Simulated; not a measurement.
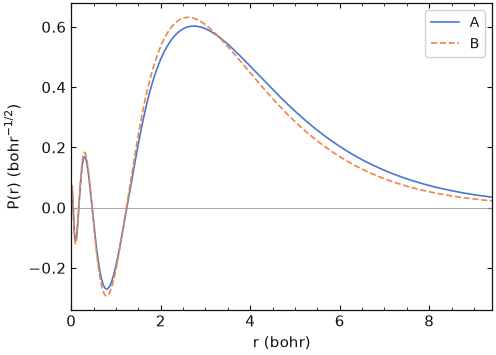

The neutral ruthenium atom was computed in two configurations: [Kr] 4d6 5s2; [Kr] 4d7 5s1. Method: scalar-relativistic Kohn-Sham, SCAN, spin-unpolarised, spherical densities, finite nucleus; computed with the in-house radial solver.

The plot shows P(r) = r R(r) of the 5s orbital in both runs (large components where relativistic).

> Assign A and B.

A is [Kr] 4d7 5s1 (⟨r⟩ = 3.36 bohr, eigenvalue −4.26 eV); B is [Kr] 4d6 5s2 (⟨r⟩ = 3.16 bohr, eigenvalue −5.41 eV). The orbital is smaller where the other electrons screen the nucleus less.

Of two timed runs behind this, the shorter took 0.11 s of wall time and the longer 0.14 s, on one thread (processor not recorded).
